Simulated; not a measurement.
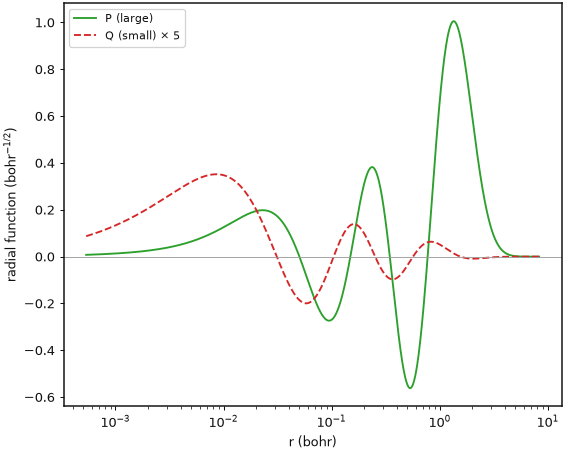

System: the plutonium ion Pu⁵⁺, configuration [Rn] 5f2 7s1 (5f5/2: 2). Method: Dirac Kohn-Sham, BLYP, spin-unpolarised, spherical densities, finite nucleus; computed with the in-house radial solver.

The plot shows the large and small radial components of one occupied spinor.

### Which spinor (n, l, j) is it?

It is 6p1/2. The spinor has κ = 1: the large component has l = 1 and 4 radial nodes (r = 0.0504, 0.149, 0.346 and 0.776 bohr), the small one has l = 0. The small component carries 0.031 % of the norm; ⟨r⟩ = 1.46 bohr and the eigenvalue is −89.0 eV. The nodes of P give n − l − 1 and its extent picks the shell; Q has as many nodes as P for κ < 0 and one more for κ > 0.

The run behind this took 0.15 s (wall time) on one thread (processor not recorded).
